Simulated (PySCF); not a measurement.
Excited-state calculation, with input and output: CH$_{4}$SSi

System: CH$_{4}$SSi, SMILES [CH]S[SiH3].
Method: TDDFT CAM-B3LYP/def2-SVPD, vertical, gas phase, core orbitals frozen in the response (PySCF 2.14.0).

The geometry comes from this level: PBE0-D3(BJ)/def2-SVP.

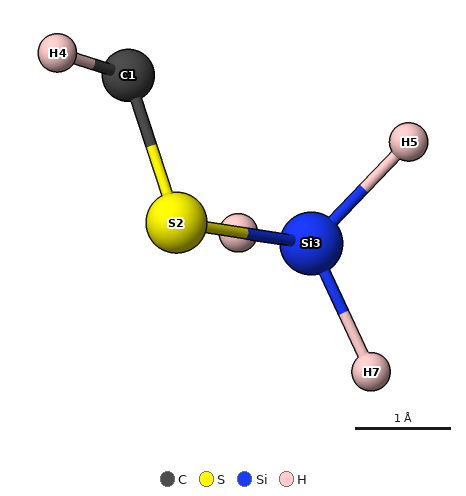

**Figure 1.** The input geometry (ball-and-stick view, seen at a tilt; atoms are numbered from 1 in the order of the input). Bond lengths as drawn: C–H 1.12 Å, C–S 1.68 Å, H–Si 1.49 Å and S–Si 2.20 Å.

### Input file
```
{"job": {"kind": "uv", "xc": "CAM-B3LYP", "basis": "def2-SVPD", "nstates": 6, "ntriplets": 2, "ip": true}, "charge": 0, "multiplicity": 1}
C     -0.341408     1.723327     0.491215
S     -1.061154     0.228894     0.738738
Si     0.412983    -0.942833    -0.401833
H     -1.013643     2.428290     1.035491
H      1.739671    -0.748762     0.239897
H      0.390944    -0.455770    -1.806258
H     -0.001596    -2.376540    -0.333855
```

The first line tells a small driver script what to run in PySCF; the rest is the geometry in Å.

Machine: 1 CPU thread, shared host.

Command:
```bash
OMP_NUM_THREADS=1 python <driver script> task.json out
```

### Log
```
coarse grid: 6816 points
cycle   1  E = -727.7450129539  dE = -1.822e-02  |g| = 1.824e-01  |ddm| = 2.912e+00
cycle   2  E = -727.7565298029  dE = -1.152e-02  |g| = 7.614e-02  |ddm| = 5.383e-01
cycle   3  E = -727.7584983511  dE = -1.969e-03  |g| = 2.081e-02  |ddm| = 1.780e-01
cycle   4  E = -727.7586733610  dE = -1.750e-04  |g| = 4.936e-03  |ddm| = 4.733e-02
cycle   5  E = -727.7586883570  dE = -1.500e-05  |g| = 1.856e-03  |ddm| = 1.741e-02
cycle   6  E = -727.7586897995  dE = -1.442e-06  |g| = 1.100e-03  |ddm| = 5.092e-03
final grid: 56368 points
cycle   7  E = -727.8396941598  dE = -3.904e-06  |g| = 8.710e-04  |ddm| = 1.582e-02
cycle   8  E = -727.8396940289  dE =  1.309e-07  |g| = 1.137e-03  |ddm| = 2.984e-03
cycle   9  E = -727.8396944199  dE = -3.910e-07  |g| = 6.958e-05  |ddm| = 1.485e-03
cycle  10  E = -727.8396944222  dE = -2.215e-09  |g| = 2.383e-05  |ddm| = 2.016e-04
cycle  11  E = -727.8396944224  dE = -2.710e-10  |g| = 5.772e-06  |ddm| = 5.651e-05
```

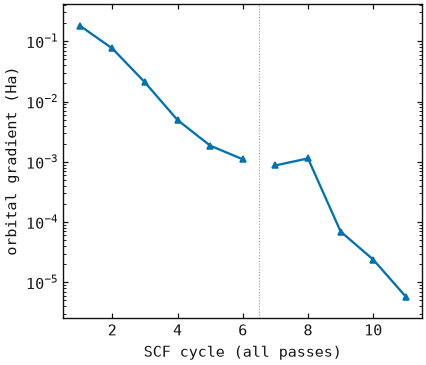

**Figure 2.** Convergence of the self-consistent field: orbital gradient against the SCF cycle. The dotted line marks the change from a coarse to the final integration grid. The first 6 cycles use a coarse grid, the final grid takes over at cycle 7, and the field converges after 11 cycles in all.

```
converged SCF energy = -727.8396944224

Static polarisability (au): isotropic 62.461, principal 49.430 59.937 78.016

Singlet excitations
state   eV       nm        f      main configurations
  1   2.1499    576.7   0.00173   H->L 0.99
  2   5.1732    239.7   0.01106   H->L+1 0.81, H->L+3 0.10
  3   5.8052    213.6   0.05593   H-1->L 0.64, H->L+2 0.17
  4   6.0161    206.1   0.00181   H-3->L 0.58, H-2->L 0.36
  5   6.1146    202.8   0.04502   H->L+2 0.44, H->L+3 0.22, H-1->L 0.21
  6   6.4121    193.4   0.03304   H->L+3 0.54, H->L+2 0.24, H->L+4 0.10

Triplet excitations (Tamm-Dancoff, eV): 0.9462 3.9637
Vertical ionisation energy (delta-SCF) = 8.7129 eV
Vertical electron affinity (delta-SCF) = 0.5970 eV
```

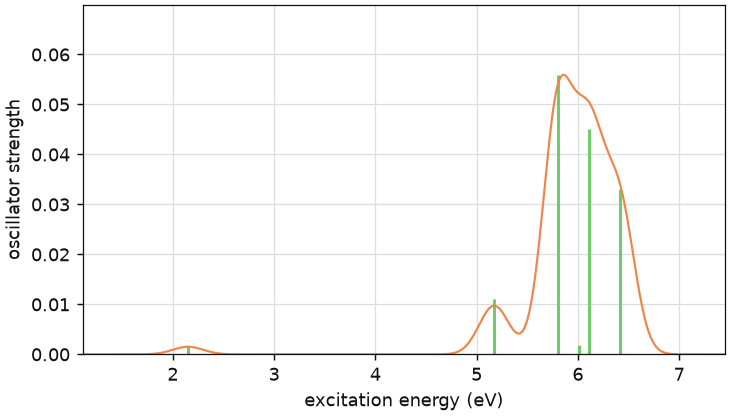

**Figure 3.** Computed excitations as sticks (degenerate states added up, dark ones marked on the axis), with a Gaussian envelope of 0.35 eV full width at half maximum, scaled to the tallest. Of the 6 states the lowest lies at 2.15 eV (f = 0.002); the strongest line is at 5.81 eV, or 214 nm (f = 0.056).

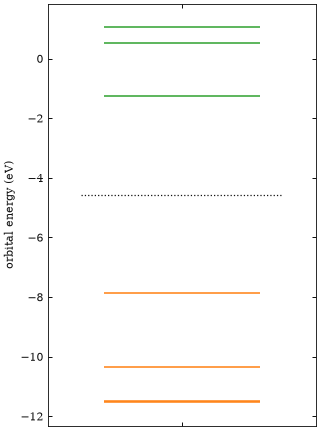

**Figure 4.** Orbital energies near the frontier; the dotted line parts filled from empty levels, and levels within 0.02 eV of each other stand side by side. Highest filled −7.86 eV, lowest empty −1.27 eV, 6.59 eV apart.

### Results in brief

| quantity | value |
| --- | --- |
| outcome | converged |
| total energy | −727.839694 hartree |
| HOMO | −7.86 eV |
| LUMO | −1.27 eV |
| dipole moment | 1.65 D |
| mean polarisability | 62.46 a.u. |
| vertical ionisation energy | 8.71 eV |
| vertical electron affinity | 0.60 eV |
| lowest singlet excitation | 2.15 eV |
| wall time | 13 s |
| peak memory | 0.47 GiB |

Hardware: one thread of Arm Neoverse V1. The machine was shared with other jobs.
